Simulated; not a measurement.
# Simulated STM of Pt(100)-(3x1) missing row, part 2 of 3

Aim: Tersoff-Hamann images and vacuum spectra of Pt(100)-(3x1) missing row.

Plane-wave DFT, PBE-D3(BJ), built-in PAW (the session's first sound run).

So far. Step 2 (Relaxing the slab): The work function of the upper face is 5.44 eV.

## Step 3: Images and spectra

This step: plane-wave DFT, PBE-D3(BJ), built-in PAW; Tersoff-Hamann images.

In the Tersoff-Hamann model the current follows the density of the states between the Fermi level and the bias, at the tip's place. That density is a faint tail, so the mesh is dense, empty bands are added and converged tightly, and narrow windows give the spectrum.

File input.yaml:

```yaml
crystal:
  lattice:
    - [8.3155757468, 0.0, 0.0]
    - [0.0, 2.7718585823, 0.0]
    - [0.0, 0.0, 22.88]
  atoms:
    - { symbol: Pt, position: [0.1666666667, 0.5, 0.3715034965] }
    - { symbol: Pt, position: [0.5000000017, 0.5, 0.3715034965] }
    - { symbol: Pt, position: [0.8333333317, 0.5, 0.3715034965] }
    - { symbol: Pt, position: [1.7e-09, 0.0, 0.4571678322] }
    - { symbol: Pt, position: [0.3333333317, 0.0, 0.4571678322] }
    - { symbol: Pt, position: [0.6666666667, 0.0, 0.4571678322] }
    - { symbol: Pt, position: [0.1666666667, 0.5, 0.5388586919] }
    - { symbol: Pt, position: [0.5103709673, 0.5, 0.5468100141] }
    - { symbol: Pt, position: [0.8229623661, 0.5, 0.5468100141] }
    - { symbol: Pt, position: [0.0045044201, 0.0, 0.6226763115] }
    - { symbol: Pt, position: [0.3288289133, 0.0, 0.6226763115] }
kpoints:
  mp_grid: { grid: [8, 22, 1] }
hamiltonian:
  xc: pbe
  dispersion: d3bj
scf:
  occupations: { method: fermi_dirac, width: 0.05 }
  convergence: { dr2_threshold: 1.0e-09 }
  n_extra_bands: 23
efield:
  axis: 3
  dipole_correction: true
  ramp_position: 0.97
  ramp_width: 0.06
output:
  band_densities:
    - { e_range: [-0.2, 0] }
    - { e_range: [-0.7, 0] }
    - { e_range: [-1.5, 0] }
    - { e_range: [0, 0.2] }
    - { e_range: [0, 0.7] }
    - { e_range: [0, 1.5] }
    - { e_range: [-2.0, -1.8] }
    - { e_range: [-1.8, -1.6] }
    - { e_range: [-1.6, -1.4] }
    - { e_range: [-1.4, -1.2] }
    - { e_range: [-1.2, -1.0] }
    - { e_range: [-1.0, -0.8] }
    - { e_range: [-0.8, -0.6] }
    - { e_range: [-0.6, -0.4] }
    - { e_range: [-0.4, -0.2] }
    - { e_range: [0.2, 0.4] }
    - { e_range: [0.4, 0.6] }
    - { e_range: [0.6, 0.8] }
    - { e_range: [0.8, 1.0] }
    - { e_range: [1.0, 1.2] }
    - { e_range: [1.2, 1.4] }
    - { e_range: [1.4, 1.6] }
    - { e_range: [1.6, 1.8] }
    - { e_range: [1.8, 2.0] }
  band_residual_tolerance: 0.0001
  dos: { projected: true, e_range: [-5, 4] }
  write_potential: true
  write_density: true
  volumetric_format: npy
```

On the command line:

```console
> dft run input.yaml --threads 4 --pin off --max-ram 6144MiB --backend cpu --events-out ev --progress --plain --runs-dir out
```

Numbers of over 12 decimals in the logs are rounded to 6 here.

Log:

```text
[...]
Crystal: 11 atoms, lattice volume = 527.375 Å³
Basis set: ecut = 420 eV, 10335 PW (Γ)
Bands: 122, of which v1, the nominal top of the filled ones, is band 99 counted from 1 (98 counted from 0)
Symmetry: 4 space group operations
[...]
k-points: 60 of 176
[...]
SCF iter   1: F=—  HF=-137753.596054 eV  |F-HF|=—  |Δ(HF+E_count)|=         —  Δρ=8.74e-3  dr2=2.94e0  ethr=1.77e-3  p=0.003 e·Å  D=9.13e-4 V/Å  ΔV_dip=-0.02 eV  dr2_dipole=8.33e-1  V_vac-E_F(+/−)=5.16/5.19 eV  ⟨swp⟩=8.1  Hψ=31265  notcnv=0  defer=376
[...]
SCF iter  14: F=-137753.517602 eV  HF=-137753.517602 eV  |F-HF|=2.33e-10  |Δ(HF+E_count)|=   4.69e-9  Δρ=1.67e-7  dr2=3.99e-10  ethr=1.00e-12  p=0.030 e·Å  D=1.04e-2 V/Å  ΔV_dip=-0.24 eV  dr2_dipole=7.75e-12  V_vac-E_F(+/−)=5.44/5.68 eV  ⟨swp⟩=18.8  Hψ=32822  notcnv=0
SCF 1 converged in 14 iterations: F = -137753.517602 eV  dr2 = 3.99e-10
[...]
SCF converged after 14 iterations
Free energy (F): -137753.517602 eV
[...]
Internal energy: -137753.355489 eV  (E = F + TS)
E sigma→0 (E₀):  -137753.436546 eV
Entropy (-TS):   -0.162112 eV (-14.737 meV/atom)
Fermi energy:    3.511907 eV
Dipole field:    D = 0.010394 V/Å  (p = 0.030292 e·Å, saw-weighted, corrected)
Work function:   Φ+ = 5.4384 eV   Φ− = 5.6762 eV
[...]
--- Band table (eV; the first three rows and the last of 60) ---
  k-point 0: bands = [... 95 lower, 2.9333, 3.0457, 3.1915, 3.3106, 3.4559, 3.5426, 3.5591, 3.6499, ... 19 higher]
  k-point 1: bands = [... 95 lower, 2.9710, 3.0608, 3.1350, 3.3212, 3.3473, 3.4853, 3.4995, 3.6121, ... 19 higher]
  k-point 2: bands = [... 95 lower, 3.0108, 3.0455, 3.0468, 3.3048, 3.3543, 3.4280, 3.4441, 3.4999, ... 19 higher]
  k-point 59: bands = [... 95 lower, 3.8317, 4.0420, 4.1236, 4.6045, 5.7152, 5.8288, 5.8470, 5.9882, ... 19 higher]
--- Band densities, each state counted as filled ---
  window                                       electrons  max residual (eV)  cut levels
  e_range: [-0.2, 0]                            3.829545             3.9e-6           0
  e_range: [-0.7, 0]                           13.590909             3.9e-6           0
  e_range: [-1.5, 0]                           28.875000             3.9e-6           0
  e_range: [0, 0.2]                             4.045455             1.5e-5           0
  e_range: [0, 0.7]                             8.238636             4.8e-5           0
  e_range: [0, 1.5]                            11.011364             4.8e-5           0
  e_range: [-2, -1.8]                           3.329545             2.6e-6           0
  e_range: [-1.8, -1.6]                         3.943182             2.6e-6           0
  e_range: [-1.6, -1.4]                         2.795455             2.6e-6           0
  e_range: [-1.4, -1.2]                         4.250000             2.6e-6           0
  e_range: [-1.2, -1]                           4.068182             2.6e-6           0
  e_range: [-1, -0.8]                           3.340909             2.4e-6           0
  e_range: [-0.8, -0.6]                         4.352273             2.3e-6           0
  e_range: [-0.6, -0.4]                         4.250000             2.2e-6           0
  e_range: [-0.4, -0.2]                         3.397727             2.6e-6           0
  e_range: [0.2, 0.4]                           2.409091             1.6e-5           0
  e_range: [0.4, 0.6]                           1.272727             4.8e-5           0
  e_range: [0.6, 0.8]                           0.897727             4.8e-5           0
  e_range: [0.8, 1]                             0.670455             4.3e-5           0
  e_range: [1, 1.2]                             0.693182             3.1e-5           0
  e_range: [1.2, 1.4]                           0.772727             2.3e-5           0
  e_range: [1.4, 1.6]                           0.590909             1.7e-5           0
  e_range: [1.6, 1.8]                           0.727273             4.5e-5           0
  e_range: [1.8, 2]                             0.772727             3.1e-5           0
```

The job ended after 94 s (4 threads of AMD EPYC 9R14 (Zen 4), shared host; peak memory 4.2 GiB; 6.1 min of CPU time).

Numbers from this step:

```yaml
energy_at_zero_smearing: -137753.4365 eV
work_function_upper_face: 5.438 eV
work_function_lower_face: 5.676 eV
dipole_along_the_normal: 0.03029 e·Å
decay_constant_at_minus_0p2_v: 1.261 Å⁻¹
decay_constant_at_minus_0p7_v: 1.311 Å⁻¹
decay_constant_at_minus_1p5_v: 1.348 Å⁻¹
decay_constant_at_plus_0p2_v: 1.249 Å⁻¹
decay_constant_at_plus_0p7_v: 1.219 Å⁻¹
decay_constant_at_plus_1p5_v: 1.149 Å⁻¹
step_between_the_vacuum_levels: -0.2378 eV
```

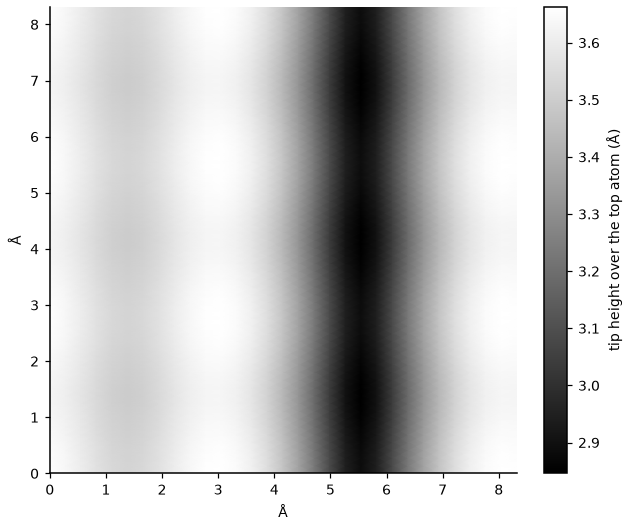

Tip height over the top atom over a1 and a2. Constant current at the density 1.574e-05 e/Å^3, sample bias +0.2 V. The cell is repeated, with its origin at the lower left corner.

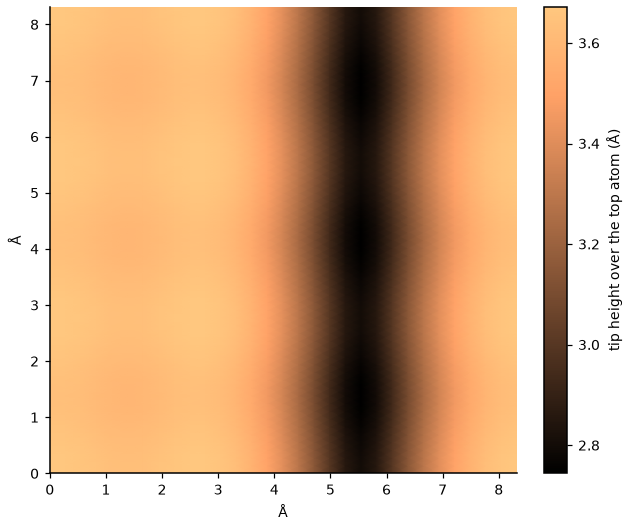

Tip height over the top atom over a1 and a2. Constant current at the density 4.551e-05 e/Å^3, sample bias +0.7 V. The cell is repeated, with its origin at the lower left corner.

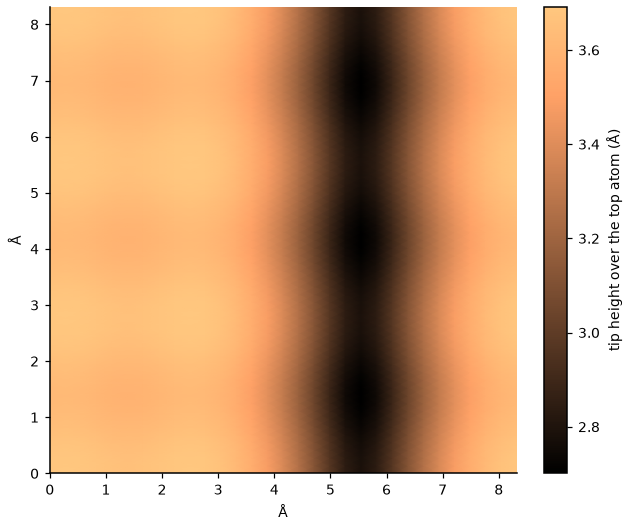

Tip height over the top atom over a1 and a2. Constant current at the density 4.167e-05 e/Å^3, sample bias -0.7 V. The cell is repeated, with its origin at the lower left corner.

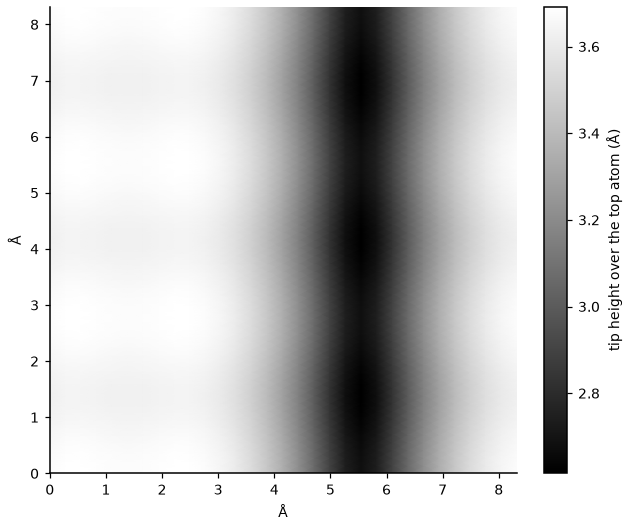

Tip height over the top atom over a1 and a2. Constant current at the density 8.876e-05 e/Å^3, sample bias -1.5 V. The cell is repeated, with its origin at the lower left corner.

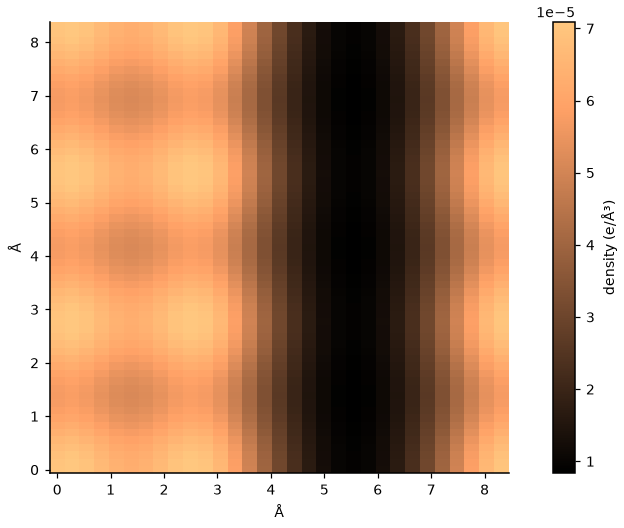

Density over a1 and a2. Constant height 3.5 Å over the top atom, sample bias -0.7 V. The cell is repeated, with its origin at the lower left corner.

Table of local density of states 4 A over the top atom by energy, zero at the Fermi level; values in e/(Å³ eV):

| energy (eV) | mean over the cell | over Pt (atom 10) |
| --- | --- | --- |
| -1.90 | 2.3e-6 | 3.1e-6 |
| -1.70 | 3.8e-6 | 5.4e-6 |
| -1.50 | 5.0e-6 | 7.3e-6 |
| -1.30 | 2.0e-5 | 3.1e-5 |
| -1.10 | 1.2e-5 | 1.8e-5 |
| -0.90 | 1.6e-5 | 2.5e-5 |
| -0.70 | 1.6e-5 | 2.5e-5 |
| -0.50 | 1.5e-5 | 2.4e-5 |
| -0.30 | 1.4e-5 | 2.2e-5 |
| -0.10 | 1.9e-5 | 2.9e-5 |
| 0.10 | 2.3e-5 | 3.2e-5 |
| 0.30 | 1.3e-5 | 2.0e-5 |
| 0.50 | 2.5e-5 | 3.7e-5 |
| 0.70 | 2.4e-5 | 3.4e-5 |
| 0.90 | 1.7e-5 | 2.5e-5 |
| 1.10 | 2.8e-5 | 4.1e-5 |
| 1.30 | 4.7e-5 | 6.5e-5 |
| 1.50 | 4.1e-5 | 5.8e-5 |
| 1.70 | 6.4e-5 | 8.8e-5 |
| 1.90 | 4.7e-5 | 6.8e-5 |

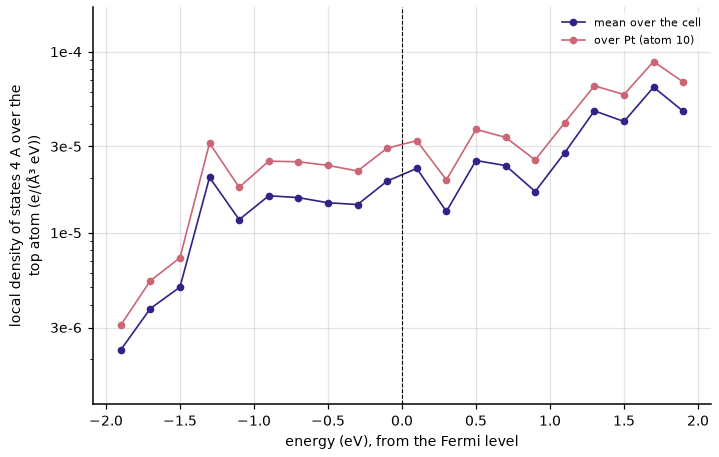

Local density of states 4 A over the top atom, plotted against energy.

States from -0.7 to 0 eV. Planar mean of the window's density against height over the top atom:

| height over the top atom (Å) | planar mean of the window's density (e/Å³) |
| --- | --- |
| 1.50 | 0.00756 |
| 1.75 | 0.00400 |
| 2.00 | 0.00208 |
| 2.25 | 0.00108 |
| 2.50 | 5.6e-4 |
| 2.75 | 2.9e-4 |
| 3.00 | 1.5e-4 |
| 3.25 | 8.0e-5 |
| 3.50 | 4.2e-5 |
| 3.75 | 2.2e-5 |
| 4.00 | 1.1e-5 |
| 4.25 | 5.8e-6 |
| 4.50 | 3.0e-6 |
| 4.75 | 1.6e-6 |
| 5.00 | 8.1e-7 |
| 5.25 | 4.2e-7 |
| 5.50 | 2.2e-7 |
| 5.75 | 1.1e-7 |
| 6.00 | 5.9e-8 |
| 6.25 | 3.1e-8 |
| 6.50 | 1.6e-8 |
| 6.75 | 8.6e-9 |
| 7.00 | 4.5e-9 |

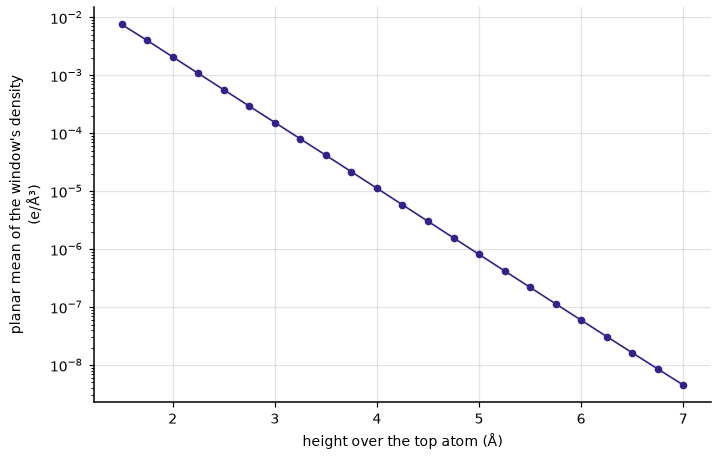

Planar mean of the window's density, plotted against height over the top atom.

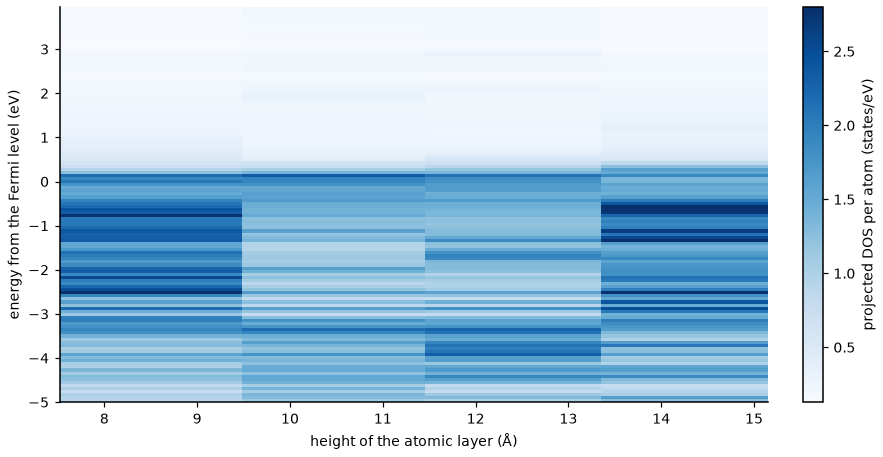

Projected DOS per atom over height of the atomic layer and energy from the Fermi level. Layers: Pt3 Pt3 Pt3 Pt2 from below.

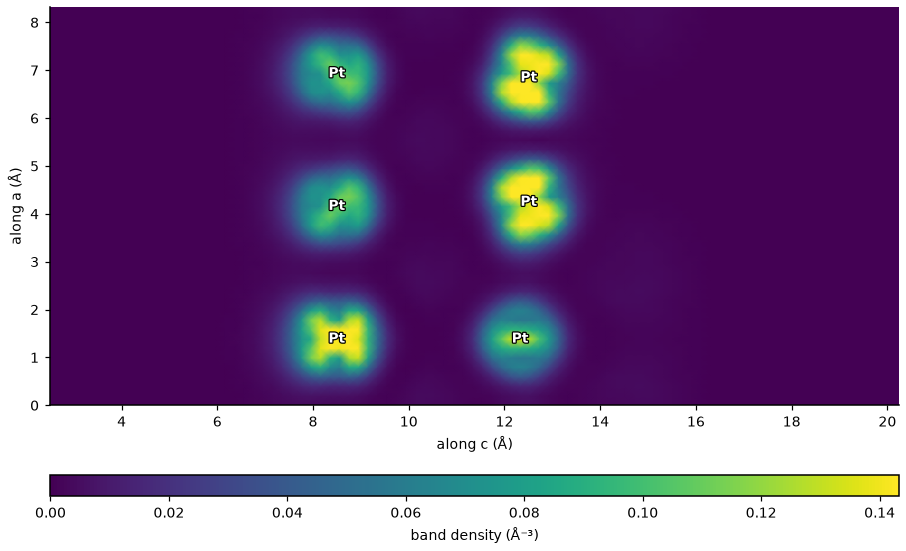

Band density in the ca plane at fractional y = 0.500, with atoms of Pt within 0.2 Å of it. The far vacuum is left out of the map.

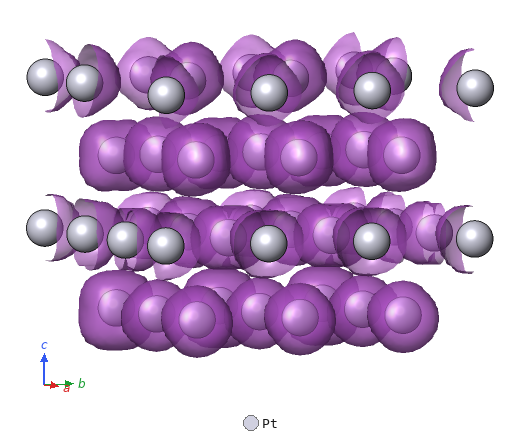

Surface of band density = 0.034 Å⁻³, which holds about 70 % of the integral of its size. 1×3×1 cells are drawn.

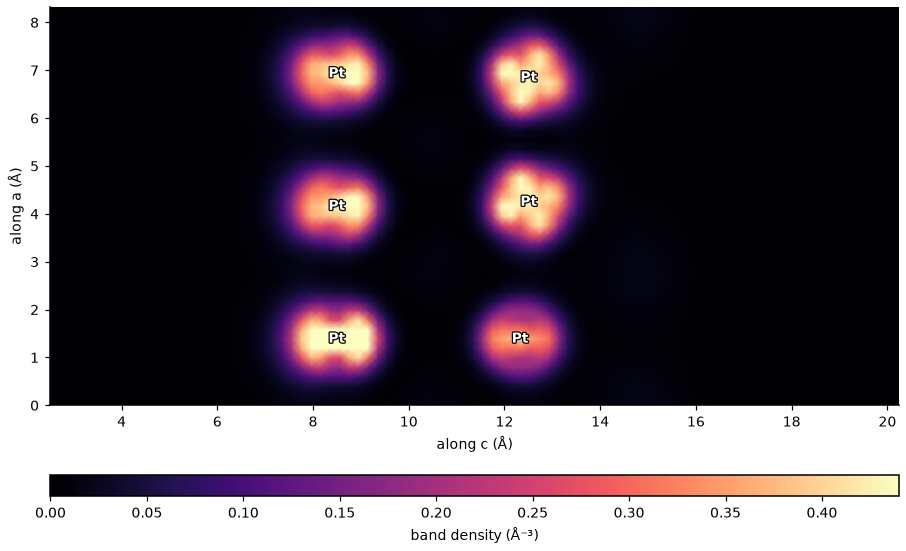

Band density in the ca plane at fractional y = 0.500, with atoms of Pt within 0.2 Å of it. The far vacuum is left out of the map.

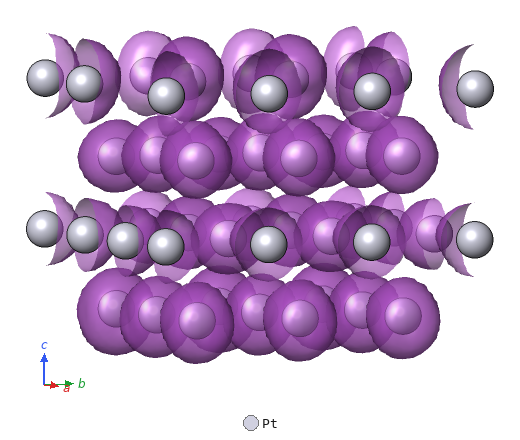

Surface of band density = 0.11 Å⁻³, which holds about 70 % of the integral of its size. 1×3×1 cells are drawn.

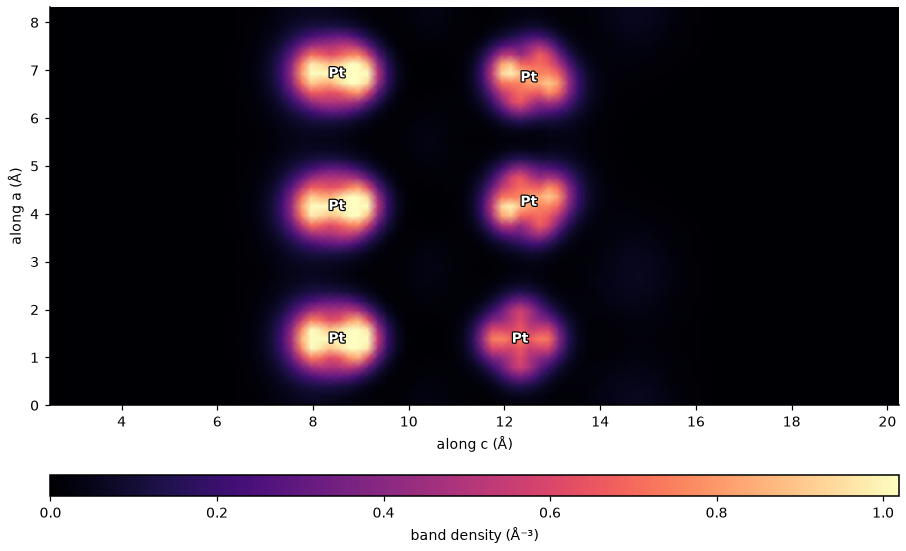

Band density in the ca plane at fractional y = 0.500, with atoms of Pt within 0.2 Å of it. The far vacuum is left out of the map.

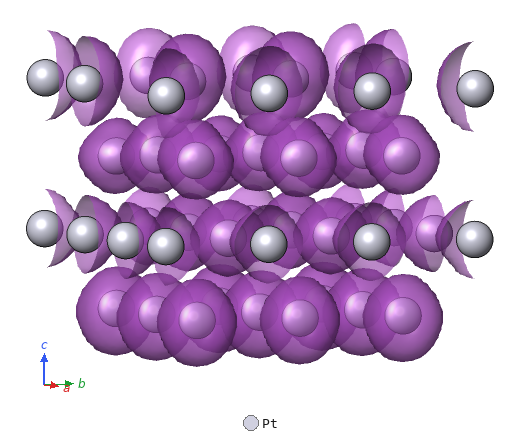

Surface of band density = 0.21 Å⁻³, which holds about 70 % of the integral of its size. 1×3×1 cells are drawn.

By hand: a state at energy E under a flat barrier decays with κ = 0.512 √(barrier in eV) Å⁻¹. For the window at +0.2 V the mean barrier is 5.44 − (+0.10) = 5.34 eV, so κ = 1.18 Å⁻¹ for states at the zone centre; the fit gives 1.25 Å⁻¹. It is larger, as for states with momentum along the surface, which decay faster.

Over the biases and setpoints the corrugation runs from 0.82 to 1.1 Å.

[end of part 2 of 3]

[Logs are printed without paths, hosts, clocks, repeated set-up lines and the standing remarks that a program may print on its own settings, such as how far it seeks lower states.]

[Hosts, paths, dates, database ids (printed as entryN), source tags and the programs' standing remarks are cut or masked in the printed files.]
